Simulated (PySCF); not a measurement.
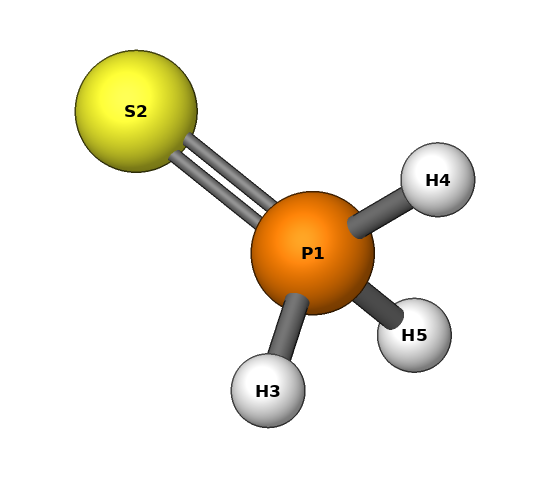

The questions are on atomic polar tensor charges. The geometry was computed by an optimisation with PBE0/def2-TZVP. Properties computed with RKS-based PBE0, P def2-TZVP, S def2-TZVP, H def2-TZVP; non-relativistic; density fitting (PySCF 2.14.0).

Give the atomic polar tensor charges atom by atom.

```csv
atom,value (e)
P1,1.04
S2,−0.57
H3,−0.16
H4,−0.16
H5,−0.16
```

Run time: the PySCF run behind this (5 atoms in its input) took 16 s (wall time) on 4 threads (processor not recorded).
